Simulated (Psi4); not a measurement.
# Run report: BCl2 (charge +1), frequency calculation

System: BCl2, charge +1, SMILES Cl[B+]Cl.
Method: BP86/aug-cc-pVDZ, RKS (Psi4 1.11).

The geometry was optimised with BP86/aug-cc-pVDZ.

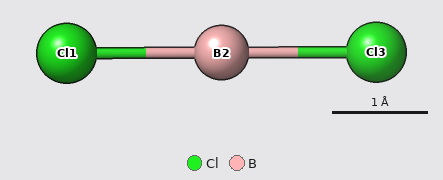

Fig. 1: The structure as given in the input (ball-and-stick view, seen on its broad side; atoms are numbered from 1 in the order of the input). Bond lengths as drawn: B–Cl 1.63 Å.

**Input (bcl2_ase.py)**
```python
import numpy as np
from ase.calculators.psi4 import Psi4
from ase import Atoms
from ase.vibrations import Vibrations

a = Atoms(['Cl', 'B', 'Cl'], positions=[
    [-1.287586, 0.797030, -0.614784],
    [0.000318, 0.001253, 0.000308],
    [1.286978, -0.798356, 0.614300],
])
calc = Psi4(atoms=a, method='bp86', basis='aug-cc-pVDZ', memory='1600MB', num_threads=1, charge=1, multiplicity=1, label='bcl2', reference='rks')
a.calc = calc

vib = Vibrations(a, delta=0.005)
vib.run()
vib.summary()
```

Run as:
```bash
python bcl2_ase.py
```

**Log**
```
gradient() will perform analytic gradient computation.

   => Loading Basis Set <=

    Name: AUG-CC-PVDZ
    Role: ORBITAL
    Keyword: BASIS

         ---------------------------------------------------------
                                   SCF
                              RKS Reference
                        1 Threads,   1525 MiB Core
         ---------------------------------------------------------

  ==> Geometry <==

    Molecular point group: c1
    Full point group: C1

    Geometry (in Angstrom), charge = 1, multiplicity = 1:

       Center              X                  Y                   Z               Mass
    ------------   -----------------  -----------------  -----------------  -----------------
         CL          -1.287366595933     0.797432411883    -0.616776787668    34.968852682000
         B            0.000537404067     0.001655411883    -0.001684787668    11.009305360000
         CL           1.287197404067    -0.797953588117     0.617307212332    34.968852682000

  Running in c1 symmetry.

  Rotational constants: A = 274080.58430  B =      0.09014  C =      0.09014 [cm^-1]
  Rotational constants: A = 8216729205.86020  B =   2702.21588  C =   2702.21499 [MHz]
  Nuclear repulsion =  101.772102610210538

  Charge       = 1
  Multiplicity = 1
  Electrons    = 38
  Nalpha       = 19
  Nbeta        = 19

  ==> Algorithm <==

  SCF Algorithm Type is DF.
  DIIS enabled.
  MOM disabled.
  Fractional occupation disabled.
  Guess Type is SAD.
  Energy threshold   = 1.00e-08
  Density threshold  = 1.00e-08
  Integral threshold = 1.00e-12

  ==> Primary Basis <==

  Basis Set: AUG-CC-PVDZ
    Blend: AUG-CC-PVDZ
    Number of shells: 31
    Number of basis functions: 77
    Number of Cartesian functions: 83
    Spherical Harmonics?: true
    Max angular momentum: 2

  ==> DFT Potential <==

   => LibXC <=

    Version 7.1.2

   => Composite Functional: BP86 <=

    BP86 GGA Exchange-Correlation Functional

    Deriv               =              1
    GGA                 =           TRUE
    Meta                =          FALSE

    Exchange Hybrid     =          FALSE
    MP2 Hybrid          =          FALSE

   => Exchange Functionals <=

    1.0000     XC_GGA_X_B88

   => Correlation Functionals <=

    1.0000     XC_GGA_C_P86

   => LibXC Density Thresholds  <==

    XC_GGA_C_P86:  1.00E-15
    XC_GGA_X_B88:  1.00E-15

   => Molecular Quadrature <=

    Radial Scheme          =       TREUTLER
    Pruning Scheme         =           NONE
    Nuclear Scheme         =       TREUTLER

    Blocking Scheme        =         OCTREE
    BS radius alpha        =              1
    Pruning alpha          =              1
    Radial Points          =             75
    Spherical Points       =            302
    Total Points           =          66524
    Total Blocks           =            584
    Max Points             =            256
    Max Functions          =             77
    Weights Tolerance      =       1.00E-15

   => Loading Basis Set <=

    Name: (AUG-CC-PVDZ AUX)
    Role: JKFIT
    Keyword: DF_BASIS_SCF

  ==> Integral Setup <==

  DFHelper Memory: AOs need 0.017 GiB; user supplied 0.981 GiB.
  SCF_SUBTYPE=INCORE selected. In-core MEM_DF algorithm will be used.
  Using in-core AOs.

  ==> MemDFJK: Density-Fitted J/K Matrices <==

    J tasked:                   Yes
    K tasked:                    No
    wK tasked:                   No
    Memory [MiB]:              1004
    Algorithm:                 Core
    Schwarz Cutoff:           1E-12
    Mask sparsity (%):       0.0000
    Fitting Condition:        1E-10

   => Auxiliary Basis Set <=

  Basis Set: (AUG-CC-PVDZ AUX)
    Blend: AUG-CC-PVDZ-JKFIT
    Number of shells: 108
    Number of basis functions: 342
    Number of Cartesian functions: 401
    Spherical Harmonics?: true
    Max angular momentum: 3

  Cached 100.0% of DFT collocation blocks in 0.137 [GiB].

  Minimum eigenvalue in the overlap matrix is 1.2781043789E-03.
  Reciprocal condition number of the overlap matrix is 2.4173218789E-04.
    Using symmetric orthogonalization.

  ==> Pre-Iterations <==

  SCF Guess: Superposition of Atomic Densities via on-the-fly atomic UHF (no occupation information).

   -------------------------
    Irrep   Nso     Nmo
   -------------------------
     A         77      77
   -------------------------
    Total      77      77
   -------------------------

  ==> Iterations <==

                           Total Energy        Delta E     RMS |[F,P]|

   @DF-RKS iter SAD:  -945.38625168027738   -9.45386e+02   0.00000e+00
   @DF-RKS iter   1:  -945.02496516884617    3.61287e-01   3.70736e-03 ADIIS/DIIS
   @DF-RKS iter   2:  -944.93202610250671    9.29391e-02   5.99375e-03 ADIIS/DIIS
   @DF-RKS iter   3:  -945.06660029015677   -1.34574e-01   1.34258e-03 ADIIS/DIIS
   @DF-RKS iter   4:  -945.07235761027425   -5.75732e-03   1.31922e-04 ADIIS/DIIS
   @DF-RKS iter   5:  -945.07241393085201   -5.63206e-05   2.42286e-05 DIIS
   @DF-RKS iter   6:  -945.07241591385139   -1.98300e-06   8.09431e-06 DIIS
   @DF-RKS iter   7:  -945.07241616682063   -2.52969e-07   2.33467e-06 DIIS
   @DF-RKS iter   8:  -945.07241618949058   -2.26700e-08   1.68881e-07 DIIS
   @DF-RKS iter   9:  -945.07241618959199   -1.01409e-10   4.05246e-08 DIIS
   @DF-RKS iter  10:  -945.07241618959858   -6.59384e-12   2.19025e-09 DIIS
  Energy and wave function converged.

  ==> Post-Iterations <==

   Electrons on quadrature grid:
      Ntotal   =   37.9999995803 ; deviation = -4.197e-07

    Orbital Energies [Eh]
    ---------------------

    Doubly Occupied:

       1A   -101.056191     2A   -101.055877     3A     -9.502955
       4A     -9.502566     5A     -7.324889     6A     -7.324529
       7A     -7.317513     8A     -7.317513     9A     -7.317122
      10A     -7.317122    11A     -6.944913    12A     -1.087059
      13A     -1.074686    14A     -0.737008    15A     -0.693786
      16A     -0.623502    17A     -0.623502    18A     -0.577977
      19A     -0.577977

    Virtual:

      20A     -0.346391    21A     -0.346388    22A     -0.278721
      23A     -0.160584    24A     -0.127046    25A     -0.113179
      26A     -0.113179    27A     -0.112964    28A     -0.085288
      29A     -0.079718    30A     -0.079718    31A     -0.069304
      32A     -0.069304    33A     -0.007732    34A     -0.005236
      35A     -0.005233    36A      0.008918    37A      0.032076
      38A      0.036301    39A      0.036323    40A      0.040452
      41A      0.040452    42A      0.126998    43A      0.126999
      44A      0.147015    45A      0.183376    46A      0.183377
      47A      0.194047    48A      0.194047    49A      0.202417
      50A      0.225792    51A      0.256400    52A      0.256400
      53A      0.507077    54A      0.517469    55A      0.534348
      56A      0.534349    57A      0.547152    58A      0.547153
      59A      0.575271    60A      0.575273    61A      0.630080
      62A      0.792075    63A      0.813208    64A      0.813208
      65A      0.842004    66A      0.842004    67A      0.896513
      68A      0.896513    69A      0.953241    70A      0.958417
      71A      0.959595    72A      0.959930    73A      1.048398
      74A      1.048405    75A      1.262161    76A      1.339715
      77A      1.735537

    Final Occupation by Irrep:
              A
    DOCC [    19 ]
    NA   [    19 ]
    NB   [    19 ]

  @DF-RKS Final Energy:  -945.07241618959858

   => Energetics <=

    Nuclear Repulsion Energy =            101.7721026102105384
    One-Electron Energy =               -1494.9209773555687661
    Two-Electron Energy =                 508.3990021923764857
    DFT Exchange-Correlation Energy =     -60.3225436366168495
    Empirical Dispersion Energy =           0.0000000000000000
    VV10 Nonlocal Energy =                  0.0000000000000000
    Total Energy =                       -945.0724161895985844

Computation Completed

Properties will be evaluated at   0.000000,   0.000000,   0.000000 [a0]

Properties computed using the SCF density matrix

 Multipole Moments:

 ------------------------------------------------------------------------------------
     Multipole            Electronic (a.u.)      Nuclear  (a.u.)        Total (a.u.)
 ------------------------------------------------------------------------------------

 L = 1.  Multiply by 2.5417464519 to convert [e a0] to [Debye]
 Dipole X            :         -0.0023355           -0.0003576           -0.0026931
 Dipole Y            :          0.0042550           -0.0011016            0.0031534
 Dipole Z            :         -0.0038623            0.0011211           -0.0027411
 Magnitude           :                                                    0.0049710

 ------------------------------------------------------------------------------------

	total time  =          2 seconds =       0.03 minutes

         ------------------------------------------------------------
                                   SCF GRAD
         ------------------------------------------------------------

  ==> Geometry <==

    Molecular point group: c1
    Full point group: C1

    Geometry (in Angstrom), charge = 1, multiplicity = 1:

       Center              X                  Y                   Z               Mass
    ------------   -----------------  -----------------  -----------------  -----------------
         CL          -1.287366595933     0.797432411883    -0.616776787668    34.968852682000
         B            0.000537404067     0.001655411883    -0.001684787668    11.009305360000
         CL           1.287197404067    -0.797953588117     0.617307212332    34.968852682000

  Nuclear repulsion =  101.772102610210538

  ==> Basis Set <==

  Basis Set: AUG-CC-PVDZ
    Blend: AUG-CC-PVDZ
    Number of shells: 31
    Number of basis functions: 77
    Number of Cartesian functions: 83
    Spherical Harmonics?: true
    Max angular momentum: 2

  ==> DFJKGrad: Density-Fitted SCF Gradients <==

    Gradient:                    1
    J tasked:                  Yes
    K tasked:                   No
    wK tasked:                  No
    Integrals threads:           1
    Memory [MiB]:             1144
    Schwarz Cutoff:          1E-12
    Fitting Condition:       1E-10

   => Auxiliary Basis Set <=

  Basis Set: (AUG-CC-PVDZ AUX)
    Blend: AUG-CC-PVDZ-JKFIT
    Number of shells: 108
    Number of basis functions: 342
    Number of Cartesian functions: 401
    Spherical Harmonics?: true
    Max angular momentum: 3

  ==> DFT Potential <==

   => LibXC <=

    Version 7.1.2

   => Composite Functional: BP86 <=

    BP86 GGA Exchange-Correlation Functional

    Deriv               =              1
    GGA                 =           TRUE
    Meta                =          FALSE

    Exchange Hybrid     =          FALSE
    MP2 Hybrid          =          FALSE

   => Exchange Functionals <=

    1.0000     XC_GGA_X_B88

   => Correlation Functionals <=

    1.0000     XC_GGA_C_P86

   => LibXC Density Thresholds  <==

    XC_GGA_C_P86:  1.00E-15
    XC_GGA_X_B88:  1.00E-15

   => Molecular Quadrature <=

    Radial Scheme          =       TREUTLER
    Pruning Scheme         =           NONE
    Nuclear Scheme         =       TREUTLER

    Blocking Scheme        =         OCTREE
    BS radius alpha        =              1
    Pruning alpha          =              1
    Radial Points          =             75
    Spherical Points       =            302
    Total Points           =          66524
    Total Blocks           =            584
    Max Points             =            256
    Max Functions          =             77
    Weights Tolerance      =       1.00E-15

  -Total Gradient:
     Atom            X                  Y                   Z
    ------   -----------------  -----------------  -----------------
       1        0.000154925978    -0.000168315274     0.000144899480
       2       -0.001187890979     0.000882620320    -0.000712525050
       3        0.001032760336    -0.000714471899     0.000567814347

	total time  =          1 seconds =       0.02 minutes
```

**Standard output**
```
---------------------
  #    meV     cm^-1
---------------------
  0    0.8i      6.1i
  1    0.7i      5.8i
  2    0.1i      0.5i
  3    0.0       0.2
  4    0.1       0.8
  5   38.0     306.4
  6   38.0     306.5
  7   67.0     540.4
  8  178.6    1440.1
---------------------
Zero-point energy: 0.161 eV
```

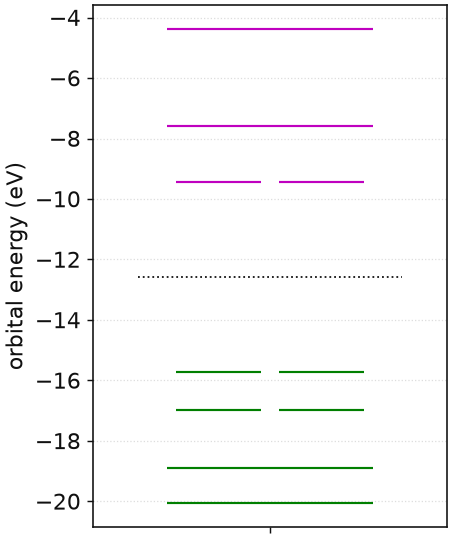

Fig. 2: Orbital energies near the frontier; the dotted line parts filled from empty levels, and levels within 0.02 eV of each other stand side by side. Highest filled −15.73 eV, lowest empty −9.42 eV, 6.31 eV apart.

**Summary**

```csv
quantity,value
outcome,converged
total energy,−945.072419 hartree
basis functions,77
HOMO,−15.73 eV
LUMO,−9.42 eV
hardware,"1 thread of Intel Xeon (Sapphire Rapids), 64 GiB of memory available, shared host"
wall time,78 s
peak memory,0.64 GiB
```
